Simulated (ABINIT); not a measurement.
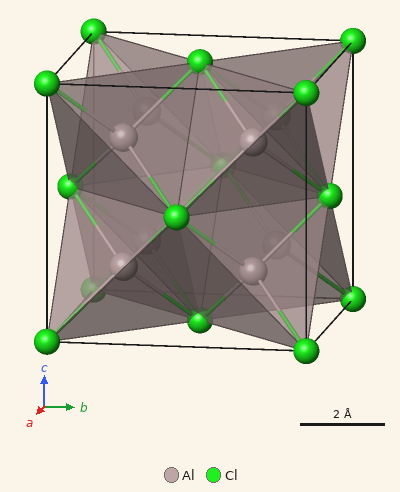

The structure (polyhedral view of the cell 4 times as large as that of the calculation, set on its symmetry axes, seen slightly off an axis; polyhedra are completed across the faces of the cell). An atom can appear more than once, as a periodic image.

**Phonons q calculation, with input and output: Al$_{2}$Cl (part 1 of 3)**

Al$_{2}$Cl (Fm-3m, 3 atoms in the cell), computed with Kohn-Sham DFT of a periodic cell, LDA, HGH LDA, no spin polarisation (ABINIT 10.8.3).

The structure was made by swapping elements on the sites of another compound; it need not be a known phase.

What the program printed:
```
.Version 10.8.3 of ABINIT
 DATASET    1 : space group Fm -3 m (#225); Bravais cF (face-center cubic)
================================================================================
 Values of the parameters that define the memory need for DATASET  1.
     intxc =       0    ionmov =       0      iscf =       7    lmnmax =       3
     lnmax =       3     mgfft =      45  mpssoang =       2    mqgrid =    3001
     natom =       3  nloc_mem =       1    nspden =       1   nspinor =       1
    nsppol =       1      nsym =      48    n1xccc =       0    ntypat =       2
    occopt =       3   xclevel =       1
       mpw =        3019          nfft =       91125          nkpt =          10
================================================================================
================================================================================

 DATASET    2 : space group Fm -3 m (#225); Bravais cF (face-center cubic)
================================================================================
 Values of the parameters that define the memory need for DATASET  2 (RF).
     intxc =       0      iscf =       7    lmnmax =       3     lnmax =       3
     mgfft =      45  mpssoang =       2    mqgrid =    3001     natom =       3
  nloc_mem =       1    nspden =       1   nspinor =       1    nsppol =       1
      nsym =      48    n1xccc =       0    ntypat =       2    occopt =       3
   xclevel =       1
      nfft =       91125          nkpt =         256
================================================================================
================================================================================

 DATASET    3 : space group Fm -3 m (#225); Bravais cF (face-center cubic)
================================================================================
 Values of the parameters that define the memory need for DATASET  3 (RF).
     intxc =       0      iscf =       7    lmnmax =       3     lnmax =       3
     mgfft =      45  mpssoang =       2    mqgrid =    3001     natom =       3
  nloc_mem =       1    nspden =       1   nspinor =       1    nsppol =       1
      nsym =      48    n1xccc =       0    ntypat =       2    occopt =       3
   xclevel =       1
      nfft =       91125          nkpt =         256
================================================================================
================================================================================

--------------------------------------------------------------------------------
------------- Echo of variables that govern the present computation ------------
--------------------------------------------------------------------------------
 -outvars: echo values of preprocessed input variables --------
            acell      1.0000000000E+00  1.0000000000E+00  1.0000000000E+00 Bohr
              amu      2.69815390E+01  3.54527000E+01
             ecut      2.80000000E+01 Hartree
           getwfk1          0
           getwfk2          1
           getwfk3          1
              ixc           7
           jdtset        1    2    3
                       outvar_i_n : Printing only first  50 k-points.
           kptopt1          1
           kptopt2          3
           kptopt3          3
         kptrlatt        4   -4    4     -4    4    4     -4   -4    4
          kptrlen      4.77522546E+01
            natom           3
            nband1         15
            nband2         15
            nband3         15
           nbdbuf1          4
           nbdbuf2          2
           nbdbuf3          2
           ndtset           3
            ngfft          45      45      45
             nkpt1         10
             nkpt2        256
             nkpt3        256
            nline1          6
            nline2          3
            nline3          3
             nqpt1          0
             nqpt2          1
             nqpt3          1
            nstep          80
             nsym          48
           ntypat           2
                       prtocc : prtvol=0, do not print more k-points.
                       prtocc : prtvol=0, do not print more k-points.
           occopt           3
        optdriver1          0
        optdriver2          1
        optdriver3          1
           prtden           0
        prtebands           0
           prteig           0
            prtwf1          1
            prtwf2          0
            prtwf3          0
              qpt1     0.00000000E+00  0.00000000E+00  0.00000000E+00
              qpt2     5.00000000E-01  2.50000000E-01  7.50000000E-01
              qpt3     5.00000000E-01  5.00000000E-01  5.00000000E-01
           rfphon1          0
           rfphon2          1
           rfphon3          1
            rprim      0.0000000000E+00  5.9690318194E+00  5.9690318194E+00
                       5.9690318194E+00  0.0000000000E+00  5.9690318194E+00
                       5.9690318194E+00  5.9690318194E+00  0.0000000000E+00
           shiftk      5.00000000E-01  5.00000000E-01  5.00000000E-01
          spgroup         225
           tolvrs1     1.00000000E-15
           tolvrs2     1.00000000E-05
           tolvrs3     1.00000000E-05
           tolwfr1     1.00000000E-14
           tolwfr2     0.00000000E+00
           tolwfr3     0.00000000E+00
           tsmear      1.83747000E-03 Hartree
            typat      1  1  2
                       outvars : Printing only first  50 k-points.
           xangst      1.5793378039E+00  1.5793378039E+00  1.5793378039E+00
                       4.7380134118E+00  4.7380134118E+00  4.7380134118E+00
                       0.0000000000E+00  0.0000000000E+00  0.0000000000E+00
            xcart      2.9845159097E+00  2.9845159097E+00  2.9845159097E+00
                       8.9535477291E+00  8.9535477291E+00  8.9535477291E+00
                       0.0000000000E+00  0.0000000000E+00  0.0000000000E+00
             xred      2.5000000000E-01  2.5000000000E-01  2.5000000000E-01
                       7.5000000000E-01  7.5000000000E-01  7.5000000000E-01
                       0.0000000000E+00  0.0000000000E+00  0.0000000000E+00
            znucl       13.00000   17.00000

================================================================================

 chkinp: Checking input parameters for consistency, jdtset=   1.

 chkinp: Checking input parameters for consistency, jdtset=   2.

 chkinp: Checking input parameters for consistency, jdtset=   3.

================================================================================
== DATASET  1 ==================================================================

--- !DatasetInfo
iteration_state: {dtset: 1, }
dimensions: {natom: 3, nkpt: 10, mband: 15, nsppol: 1, nspinor: 1, nspden: 1, mpw: 3019, }
cutoff_energies: {ecut:  28.0, pawecutdg:  -1.0, }
electrons: {nelect:   1.30000000E+01, charge:   0.00000000E+00, occopt:   3.00000000E+00, tsmear:   1.83747000E-03, }
meta: {optdriver: 0, ionmov: 0, optcell: 0, iscf: 7, paral_kgb: 0, }
...

 Exchange-correlation functional for the present dataset will be:
  LDA: Perdew-Wang 92 LSD fit to Ceperley-Alder data - ixc=7
  J.P.Perdew and Y.Wang, PRB 45, 13244 (1992)

 Real(R)+Recip(G) space primitive vectors, cartesian coordinates (Bohr,Bohr^-1):
 R(1)=  0.0000000  5.9690318  5.9690318  G(1)= -0.0837657  0.0837657  0.0837657
 R(2)=  5.9690318  0.0000000  5.9690318  G(2)=  0.0837657 -0.0837657  0.0837657
 R(3)=  5.9690318  5.9690318  0.0000000  G(3)=  0.0837657  0.0837657 -0.0837657
 Unit cell volume ucvol=  4.2534534E+02 bohr^3
 Angles (23,13,12)=  6.00000000E+01  6.00000000E+01  6.00000000E+01 degrees

 getcut: wavevector=  0.0000  0.0000  0.0000  ngfft=  45  45  45
         ecut(hartree)=     28.000   => boxcut(ratio)=   2.18821

--- Pseudopotential description ------------------------------------------------
- pspini: atom type   1  psp file is ./Al.hgh
  13.00000   3.00000     10605                znucl, zion, pspdat
    3    1    1    0      2001   0.00000      pspcod,pspxc,lmax,lloc,mmax,r2well

 pspatm : COMMENT -
  the projectors are not normalized,
  so that the KB energies are not consistent with
  definition in PRB44, 8503 (1991).
  However, this does not influence the results obtained hereafter.

- pspini: atom type   2  psp file is ./Cl.hgh
  17.00000   7.00000     10605                znucl, zion, pspdat
    3    1    1    0      2001   0.00000      pspcod,pspxc,lmax,lloc,mmax,r2well

 pspatm : COMMENT -
  the projectors are not normalized,
  so that the KB energies are not consistent with
  definition in PRB44, 8503 (1991).
  However, this does not influence the results obtained hereafter.

  -2.18365417E+02                                ecore*ucvol(ha*bohr**3)
--------------------------------------------------------------------------------

================================================================================

--- !BeginCycle
iteration_state: {dtset: 1, }
solver: {iscf: 7, nstep: 80, nline: 6, wfoptalg: 0, }
tolerances: {tolwfr: 1.00E-14, tolvrs: 1.00E-15, }
...

     iter   Etot(hartree)      deltaE(h)  residm     vres2
 ETOT  1  -19.073056869743    -1.907E+01 7.400E-03 3.060E+02
 ETOT  2  -19.106659509739    -3.360E-02 2.430E-06 6.542E+01
 ETOT  3  -19.117847987290    -1.119E-02 2.422E-04 6.968E+00
 ETOT  4  -19.118771258033    -9.233E-04 2.215E-05 4.205E-02
 ETOT  5  -19.118775910996    -4.653E-06 1.838E-07 8.332E-03
 ETOT  6  -19.118776980806    -1.070E-06 2.459E-08 1.328E-05
 ETOT  7  -19.118776981793    -9.872E-10 1.943E-11 4.177E-07
 ETOT  8  -19.118776981859    -6.586E-11 9.043E-13 4.624E-10
 ETOT  9  -19.118776981859    -4.867E-13 7.141E-15 6.676E-11
 ETOT 10  -19.118776981860    -6.786E-13 5.207E-15 1.450E-12
 ETOT 11  -19.118776981859     7.674E-13 5.147E-15 9.896E-15
 ETOT 12  -19.118776981858     6.111E-13 5.151E-15 1.195E-16

 At SCF step   12  max residual=  5.15E-15 < tolwfr=  1.00E-14 AND vres2   =  1.20E-16 < tolvrs=  1.00E-15 =>converged.

 Cartesian components of stress tensor (hartree/bohr^3)
  sigma(1 1)= -2.13803753E-04  sigma(3 2)=  0.00000000E+00
  sigma(2 2)= -2.13803753E-04  sigma(3 1)=  0.00000000E+00
  sigma(3 3)= -2.13803753E-04  sigma(2 1)=  0.00000000E+00

--- !ResultsGS
iteration_state: {dtset: 1, }
comment   : Summary of ground state results
lattice_vectors:
- [  0.0000000,   5.9690318,   5.9690318, ]
- [  5.9690318,   0.0000000,   5.9690318, ]
- [  5.9690318,   5.9690318,   0.0000000, ]
lattice_lengths: [   8.44149,    8.44149,    8.44149, ]
lattice_angles: [ 60.000,  60.000,  60.000, ] # degrees, (23, 13, 12)
lattice_volume:   4.2534534E+02
convergence: {deltae:  6.111E-13, res2:  1.195E-16, residm:  5.151E-15, diffor: null, }
etotal    :  -1.91187770E+01
entropy   :   0.00000000E+00
fermie    :   2.58548457E-01
cartesian_stress_tensor: # hartree/bohr^3
- [ -2.13803753E-04,   0.00000000E+00,   0.00000000E+00, ]
- [  0.00000000E+00,  -2.13803753E-04,   0.00000000E+00, ]
- [  0.00000000E+00,   0.00000000E+00,  -2.13803753E-04, ]
pressure_GPa:   6.2903E+00
xred      :
- [  2.5000E-01,   2.5000E-01,   2.5000E-01, Al]
- [  7.5000E-01,   7.5000E-01,   7.5000E-01, Al]
- [  0.0000E+00,   0.0000E+00,   0.0000E+00, Cl]
cartesian_forces: # hartree/bohr
- [ -0.00000000E+00,  -0.00000000E+00,  -0.00000000E+00, ]
- [ -0.00000000E+00,  -0.00000000E+00,  -0.00000000E+00, ]
- [ -0.00000000E+00,  -0.00000000E+00,  -0.00000000E+00, ]
force_length_stats: {min:   0.00000000E+00, max:   0.00000000E+00, mean:   0.00000000E+00, }
...

 Integrated electronic density in atomic spheres:
 ------------------------------------------------
 Atom  Sphere_radius  Integrated_density
    1        2.00000          0.85583813
    2        2.00000          0.85583813
    3        2.00000          5.05583325
================================================================================

 ----iterations are completed or convergence reached----

 Mean square residual over all n,k,spin=   29.700E-16; max=  51.512E-16
 reduced coordinates (array xred) for    3 atoms
       0.250000000000      0.250000000000      0.250000000000
       0.750000000000      0.750000000000      0.750000000000
       0.000000000000      0.000000000000      0.000000000000
 rms dE/dt=  0.0000E+00; max dE/dt=  0.0000E+00; dE/dt below (all hartree)
    1       0.000000000000      0.000000000000      0.000000000000
    2       0.000000000000      0.000000000000      0.000000000000
    3       0.000000000000      0.000000000000      0.000000000000

 cartesian coordinates (angstrom) at end:
    1      1.57933780391923     1.57933780391923     1.57933780391923
    2      4.73801341175770     4.73801341175770     4.73801341175770
    3      0.00000000000000     0.00000000000000     0.00000000000000

 cartesian forces (hartree/bohr) at end:
    1     -0.00000000000000    -0.00000000000000    -0.00000000000000
    2     -0.00000000000000    -0.00000000000000    -0.00000000000000
    3     -0.00000000000000    -0.00000000000000    -0.00000000000000
 frms,max,avg= 0.0000000E+00 0.0000000E+00   0.000E+00  0.000E+00  0.000E+00 h/b
```

Time and hardware: the ABINIT run behind this took 19 min of wall time on one thread of Intel Xeon 6975P-C (Granite Rapids). Command: `abinit run.abi > log 2>&1`. The host was shared with other jobs.
